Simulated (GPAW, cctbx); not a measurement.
# BiH₃: does the functional change the density? PBE, LDA and r²SCAN

BiH₃ (space group P6₃/mmc, No. 194); a = 3.828 Å and c = 6.300 Å. The same cell was run with PBE, LDA and r²SCAN in GPAW, and the bars show how far three structure factors of the conventional cell lie from those by PBE. The cell and the atoms were relaxed with PBE first. Core electrons are frozen as in free atoms, for r²SCAN as in those by PBE.

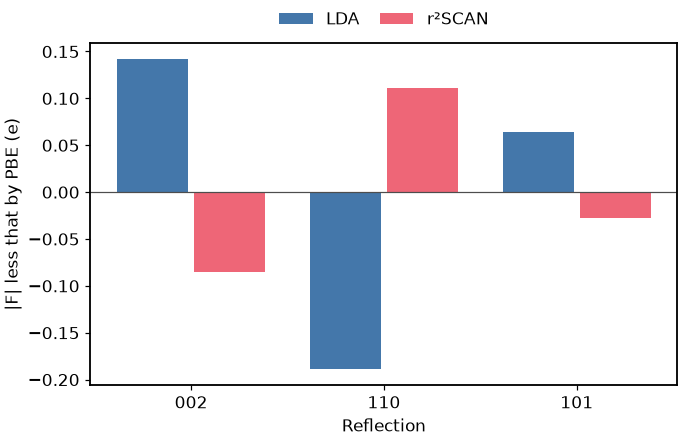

| functional | F(002) (e) | F(110) (e) | F(101) (e) |
| --- | --- | --- | --- |
| PBE | 144.149 | 133.180 | 124.435 |
| LDA | 144.291 | 132.991 | 124.499 |
| r²SCAN | 144.064 | 133.291 | 124.407 |

The largest difference is −0.189 e, by LDA on 110. For comparison, bonding itself changes |F| of 110 by 0.792 e with PBE, so the choice of functional is a small correction to it. The structure is taken as given: this run doesn't tell whether it is the form that the compound takes at room conditions.

Values given without a source come from calculations.

What the underlying runs cost (BiH3), on shared hosts:

| program | run | level | atoms | k-mesh | cutoff | hardware | runs | wall time |
| --- | --- | --- | --- | --- | --- | --- | --- | --- |
| GPAW | SCF and density | PBE | 8 | 7×7×4 | 550 eV | 4 MPI ranks of Arm Neoverse V2 | 1 | 9.5 s |
| cctbx | structure factors | – | – | – | – | 1 thread of Arm Neoverse V2 | 2 | 0.22 to 0.65 s each |
| GPAW | SCF and density | LDA | 8 | 7×7×4 | 550 eV | 4 MPI ranks of Arm Neoverse V2 | 1 | 9.8 s |
| GPAW | SCF and density | r2SCAN | 8 | 7×7×4 | 550 eV | 4 MPI ranks of Arm Neoverse V2 | 1 | 22 s |

Each time is that of one step. Some steps read the files of earlier runs, which need not all be listed here.
